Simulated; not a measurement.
# What a change does: single-point calculation on C₂H₆ClFSi

System: C₂H₆ClFSi, SMILES FCC[SiH2]Cl.
Method of run A: RHF/def2-SVP.

Text and figures count atoms from 1; the logs count them from 0 in places.

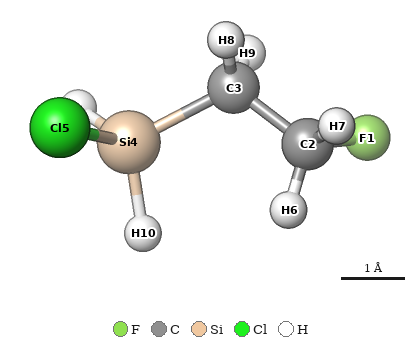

Fig. 1: The structure (ball-and-stick view, seen at a tilt; atoms are numbered from 1 in the order of the input).

Input file, run A:
```yaml
crystal:
  periodic: [false, false, false]
  atoms:
    - { symbol: F, position_ang: [-1.671146, 1.081418, 0.348125] }
    - { symbol: C, position_ang: [-0.47361, 1.319984, -0.262845] }
    - { symbol: C, position_ang: [0.137476, 0.010555, -0.723478] }
    - { symbol: Si, position_ang: [0.449146, -0.140267, -2.578415] }
    - { symbol: Cl, position_ang: [2.464823, 0.237565, -2.949793] }
    - { symbol: H, position_ang: [-0.656394, 1.990018, -1.10252] }
    - { symbol: H, position_ang: [0.171977, 1.825455, 0.45403] }
    - { symbol: H, position_ang: [1.096538, -0.147527, -0.218987] }
    - { symbol: H, position_ang: [-0.514903, -0.813355, -0.419802] }
    - { symbol: H, position_ang: [-0.338804, 0.884103, -3.290759] }
    - { symbol: H, position_ang: [0.131409, -1.4748, -3.109678] }
basis:
  gaussian: { orbitals: def2-SVP }
hamiltonian:
  xc: hf
output:
  forces: true
```

Launched with:
```bash
dft run input.yaml --threads 1 --pin off --max-ram 2560MiB --backend cpu --events-out ev --progress --plain --runs-dir out
```

Hardware: 1 thread of AMD EPYC (Zen 5), 16 GiB of memory available, shared host.

Output (run A):
```
Engine: dft, x86_64-unknown-linux-gnu
Functional definition: HF
  exchange = exact_x
  correlation = 0
1054 factors; integrals over basis functions are off by at most 1.3e-3 eV
mean field evaluation 1: about -25216.3760 eV, gradient 2.8e1 eV
mean field evaluation 2: about -25216.4420 eV, gradient 2.8e1 eV
mean field evaluation 4: about -25218.6289 eV, gradient 3.1e0 eV
mean field evaluation 8: about -25218.6593 eV, gradient 1.5e-1 eV
mean field -25218.65940482 eV, -926.7686393058 hartree, gradient 5.2e-5 eV, S^2 0.000000; 0 other end points of the search recorded, 0 dependent functions left out
the calculation of the forces begins
reference -25218.65940482 eV, -926.7686393058 hartree; 29, 29 occupied and 79, 79 virtual orbitals, 1054 factors
Total energy: -25218.65940482 eV, -926.7686393058 hartree
Atom 0 at    -1.671146     1.081418     0.348125 Å, force     0.034003     0.137684    -0.049121 eV/Å
Atom 1 at    -0.473610     1.319984    -0.262845 Å, force    -0.247578     0.134053     0.124323 eV/Å
Atom 2 at     0.137476     0.010555    -0.723478 Å, force     0.484973    -0.430659    -0.054843 eV/Å
Atom 3 at     0.449146    -0.140267    -2.578415 Å, force    -0.002611     0.119904    -0.044929 eV/Å
Atom 4 at     2.464823     0.237565    -2.949793 Å, force    -0.023355    -0.006438    -0.056647 eV/Å
Atom 5 at    -0.656394     1.990018    -1.102520 Å, force    -0.109819     0.158694     0.153736 eV/Å
Atom 6 at     0.171977     1.825455     0.454030 Å, force    -0.054542     0.039870    -0.024654 eV/Å
Atom 7 at     1.096538    -0.147527    -0.218987 Å, force    -0.130844    -0.151478    -0.027346 eV/Å
Atom 8 at    -0.514903    -0.813355    -0.419802 Å, force    -0.012638     0.106996     0.040525 eV/Å
Atom 9 at    -0.338804     0.884103    -3.290759 Å, force     0.015804    -0.030198    -0.091794 eV/Å
Atom 10 at     0.131409    -1.474800    -3.109678 Å, force     0.046606    -0.078429     0.030749 eV/Å
Dipole moment:     0.004055    -0.043676     0.009644 e Å
```

For run B the input was changed thus:
```diff
-    - { symbol: Si, position_ang: [0.449146, -0.140267, -2.578415] }
-    - { symbol: Cl, position_ang: [2.464823, 0.237565, -2.949793] }
+    - { symbol: Si, position_ang: [-0.870538, -1.54019, -0.349614] }
+    - { symbol: Cl, position_ang: [-0.235243, -3.070513, -1.613792] }
-    - { symbol: H, position_ang: [1.096538, -0.147527, -0.218987] }
-    - { symbol: H, position_ang: [-0.514903, -0.813355, -0.419802] }
-    - { symbol: H, position_ang: [-0.338804, 0.884103, -3.290759] }
-    - { symbol: H, position_ang: [0.131409, -1.4748, -3.109678] }
+    - { symbol: H, position_ang: [0.300164, 0.039128, -1.806075] }
+    - { symbol: H, position_ang: [1.122747, -0.104486, -0.262337] }
+    - { symbol: H, position_ang: [-2.293664, -1.279181, -0.639818] }
+    - { symbol: H, position_ang: [-0.719985, -2.004922, 1.038023] }
```

Predict how the results change.

With the same method and basis, run B lies 2.8 kcal/mol lower. The largest force goes from 0.651 to 0.708 eV/Å.

Output (run B):
```
Engine: dft, x86_64-unknown-linux-gnu
Functional definition: HF
  exchange = exact_x
  correlation = 0
1053 factors; integrals over basis functions are off by at most 1.4e-3 eV
mean field evaluation 1: about -25216.5721 eV, gradient 2.8e1 eV
mean field evaluation 2: about -25216.6379 eV, gradient 2.8e1 eV
mean field evaluation 4: about -25218.7525 eV, gradient 3.1e0 eV
mean field evaluation 8: about -25218.7818 eV, gradient 1.5e-1 eV
mean field -25218.78188444 eV, -926.7731403488 hartree, gradient 4.6e-5 eV, S^2 0.000000; 0 other end points of the search recorded, 0 dependent functions left out
the calculation of the forces begins
reference -25218.78188444 eV, -926.7731403488 hartree; 29, 29 occupied and 79, 79 virtual orbitals, 1053 factors
Total energy: -25218.78188444 eV, -926.7731403488 hartree
Atom 0 at    -1.671146     1.081418     0.348125 Å, force    -0.233754     0.232438     0.260881 eV/Å
Atom 1 at    -0.473610     1.319984    -0.262845 Å, force    -0.025525     0.069926    -0.005048 eV/Å
Atom 2 at     0.137476     0.010555    -0.723478 Å, force     0.648856    -0.077296    -0.273323 eV/Å
Atom 3 at    -0.870538    -1.540190    -0.349614 Å, force    -0.590199     0.210472    -0.046314 eV/Å
Atom 4 at    -0.235243    -3.070513    -1.613792 Å, force     0.093573     0.040642     0.054484 eV/Å
Atom 5 at    -0.656394     1.990018    -1.102520 Å, force    -0.042405     0.002583     0.090111 eV/Å
Atom 6 at     0.171977     1.825455     0.454030 Å, force    -0.104059     0.040471     0.010900 eV/Å
Atom 7 at     0.300164     0.039128    -1.806075 Å, force     0.040266    -0.129982     0.100707 eV/Å
Atom 8 at     1.122747    -0.104486    -0.262337 Å, force     0.029730    -0.134889    -0.159806 eV/Å
Atom 9 at    -2.293664    -1.279181    -0.639818 Å, force     0.087793    -0.247188    -0.063585 eV/Å
Atom 10 at    -0.719985    -2.004922     1.038023 Å, force     0.095724    -0.007176     0.030994 eV/Å
Dipole moment:     0.320142     0.431726     0.021683 e Å
```

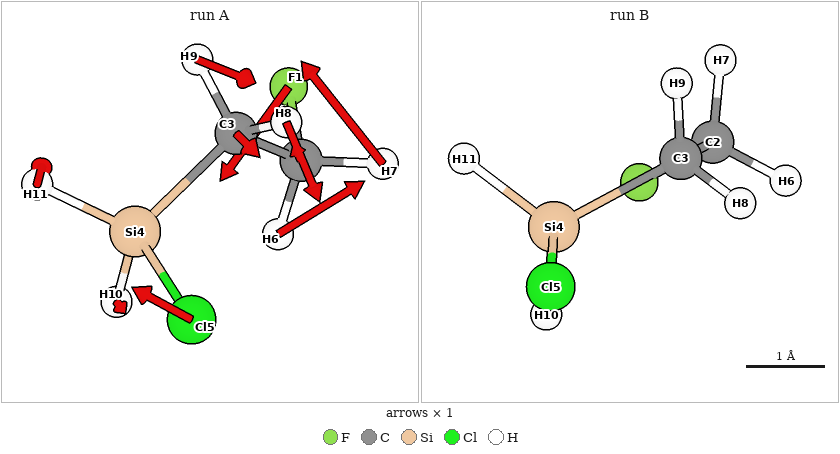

Fig. 2: The two input geometries at one scale (ball-and-stick view, seen at a tilt). The red arrows on the first give the shifts of the atoms after the best rigid fit, at true length. The largest move after the best rigid fit is that of H7, 1.80 Å. Largest moves by element: H 1.80 Å, F 1.53 Å, Cl 0.94 Å, C 0.48 Å, Si 0.09 Å.

The two runs side by side:

```tsv
quantity	run A	run B
outcome	converged	converged
total energy (hartree)	−926.768639	−926.773140
largest force (eV/Å)	0.651	0.708
basis functions	108	108
wall time (shared host)	0.84 s	0.84 s
```
